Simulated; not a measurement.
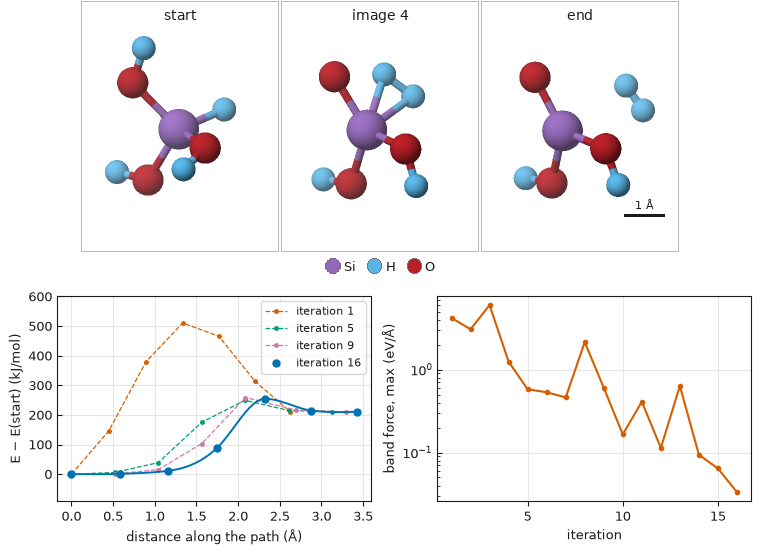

A search for the minimum-energy path of SiH4O3 by the nudged elastic band. Images are numbered from 0 (start) to 6 (end). The plot follows the band through its iterations. The picture is a ball-and-stick view, seen from a free direction.

Computed with an electronic-structure code, RKS PBE0-D4/def2-SVP. Run with 5 movable images; climbing image.

How did the profile develop, and is the result final?

Answer. The run is converged, with reservations. The band converged in 16 iterations. The largest component of the band force went from 4.2 to 0.033 eV/Å. The climbing image converged on the top of the path. Its curvatures weren't checked. The largest force component is 0.55 eV/Å at the start and 0.71 eV/Å at the end; unless such forces sit on atoms held in place, that end is no minimum, and the barrier measured from it can be far off. The first iteration put the highest image at 510.6 kJ/mol. Forward barrier 254.6 kJ/mol, backward barrier 43.9 kJ/mol, with image 4 at the top; the reaction energy is +210.7 kJ/mol.

Cost: 2.7 min on 2 threads of Intel Xeon Platinum 8259CL @ 2.50GHz, on a shared host.
